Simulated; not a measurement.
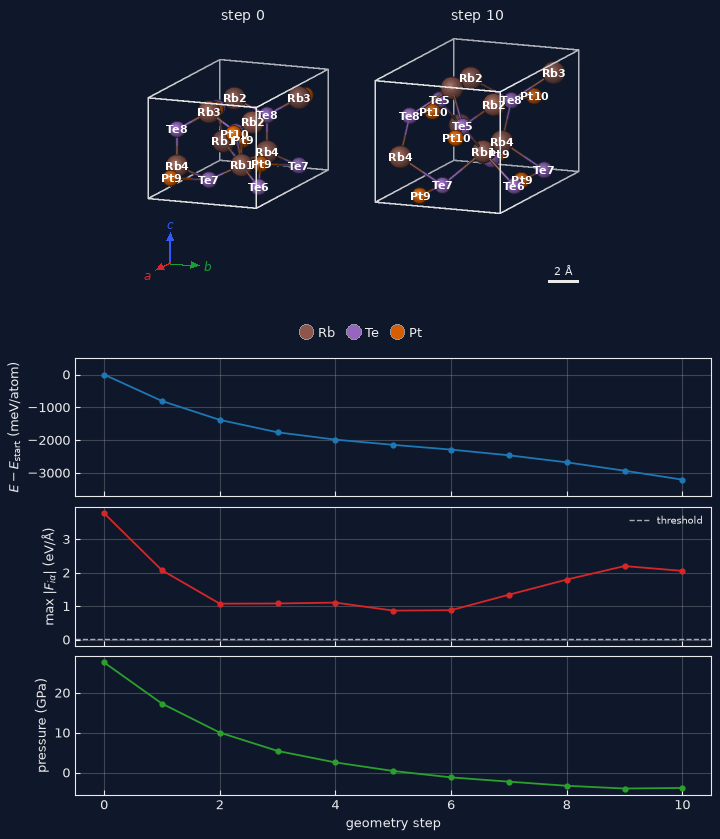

First and last geometry of a relaxation of a crystal of Rb2Te2Pt (built on the Si2N2O-36 type type), with the history of the run. The picture is a ball-and-stick view of the conventional cell (2 times the calculation's cell), seen slightly off an axis. Lengths and directions refer to the drawn axes.

These are results of an electronic-structure code, DFT, PBEsol, plane waves, PAW, not measurements.

Input file:
```yaml
crystal:
  lattice:
    - [6.39952869, -3.96229988, 0.0]
    - [6.39952869, 3.96229988, 0.0]
    - [0.0, 0.0, 6.99523996]
  atoms:
    - { symbol: Rb, position: [0.32758665, 0.02668309, 0.72930006] }
    - { symbol: Rb, position: [0.67241335, 0.97331691, 0.22930006] }
    - { symbol: Rb, position: [0.02668309, 0.32758665, 0.22930006] }
    - { symbol: Rb, position: [0.97331691, 0.67241335, 0.72930006] }
    - { symbol: Te, position: [0.34288338, 0.09563758, 0.38498384] }
    - { symbol: Te, position: [0.65711662, 0.90436242, 0.88498384] }
    - { symbol: Te, position: [0.09563758, 0.34288338, 0.88498384] }
    - { symbol: Te, position: [0.90436242, 0.65711662, 0.38498384] }
    - { symbol: Pt, position: [0.2087207, 0.7912793, 0.77871119] }
    - { symbol: Pt, position: [0.7912793, 0.2087207, 0.27871119] }
kpoints:
  mp_grid: { grid: [4, 4, 4] }
hamiltonian:
  xc: pbesol
scf:
  occupations: { method: fermi_dirac, width: 0.03 }
relax:
  f_tol: 0.01
  cell: {}
  max_steps: 120
```

Run as
```bash
dft run input.yaml --threads 4 --pin off --max-ram 4608MiB --backend cpu --events-out ev --progress --plain --runs-dir out
```

Did the run converge, and what did it change?

The run was cut off at its time limit before the relaxation converged, so the last structure is only a point on the way. The largest moves relative to the cell, 1.77 Å, are those of Pt9 and Pt10. Pt10 goes along [0 −1 −1]. Largest moves by element: Pt 1.77 Å, Te 1.33 Å, Rb 1.04 Å. The drawn cell changes as follows: a 12.799 → 14.014 Å (+9.5 %), b 7.925 → 9.144 Å (+15.4 %), c 6.995 → 8.440 Å (+20.7 %); the volume changes by +52.4 %. Among the contacts that change: Rb1–Te7 2.489 → 3.808 Å, Rb1–Rb4 4.534 → 3.338 Å, Te5–Pt10 3.902 → 2.734 Å, Rb1–Pt9 2.339 → 3.450 Å. Among the angles between lasting bonds that change: Rb2–Te6–Rb4 116.9° → 81.6°, Te6–Rb2–Te8 107.7° → 75.0°, Te5–Rb2–Te8 108.8° → 84.0°. The space group stays Cmc2_1 (No. 36). Over 10 geometry steps the energy falls by 3206 meV per atom. The largest force component goes from 3.8 to 2.1 eV/Å. Pressure: 27.60 GPa at the start and −3.85 GPa at the end.

Limits of the set-up: layers or molecules are held without a dispersion correction, so their spacing is unreliable.

Run time: the PBEsol relaxation behind this (10 atoms in its input) was stopped at its time limit after 5.7 min of wall time on 4 threads of Intel Xeon at 2.5 GHz (Skylake/Cascade Lake), with a peak memory of 1.2 GiB. The host was shared, and the program was a development build.
